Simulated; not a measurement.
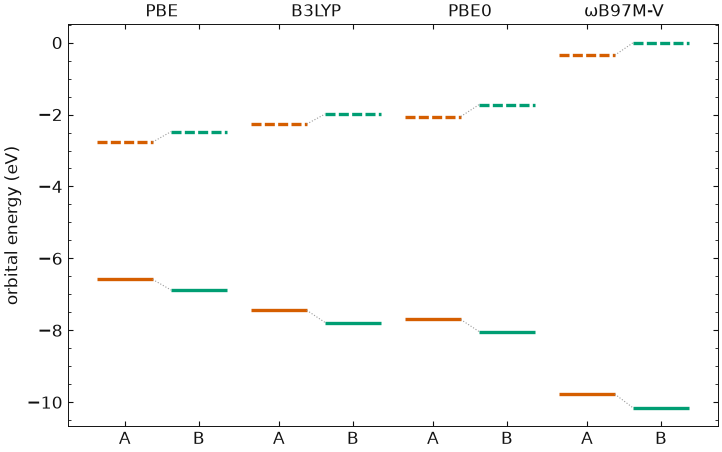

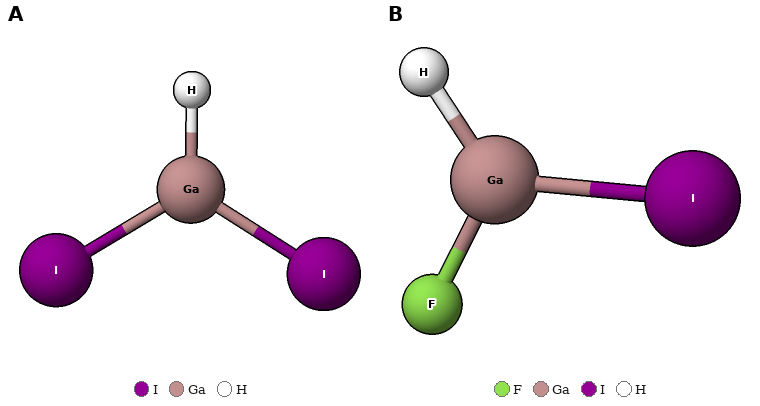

One change: A, GaHI₂ (SMILES [I][GaH][I]), becomes B, GaHIF (SMILES [F][GaH][I]). I on Ga is replaced by F. HOMO (solid) and LUMO (dashed) computed in def2-TZVPP at PBE0-D4/def2-TZVP geometries, both minima by their frequencies, gas phase. Empty levels above zero depend strongly on the basis.

What does the change do to HOMO and LUMO?

Answer. PBE: the HOMO falls by 0.30 eV, the LUMO rises by 0.29 eV, and the separation goes from 3.82 to 4.41 eV. B3LYP: the HOMO falls by 0.34 eV, the LUMO rises by 0.28 eV, and the separation goes from 5.18 to 5.80 eV. PBE0: the HOMO falls by 0.34 eV, the LUMO rises by 0.34 eV, and the separation goes from 5.64 to 6.32 eV. ωB97M-V: the HOMO falls by 0.39 eV, the LUMO rises by 0.35 eV, and the separation goes from 9.42 to 10.16 eV.

Do the functionals agree on the effect?

Answer. They agree on the direction for both levels; the HOMO shift lies between −0.39 and −0.30 eV and the LUMO shift between 0.28 and 0.35 eV, while the separations themselves differ by up to 5.8 eV between functionals.

Note: core potentials past krypton; spin-orbit coupling is left out, and with I it can shift these values.
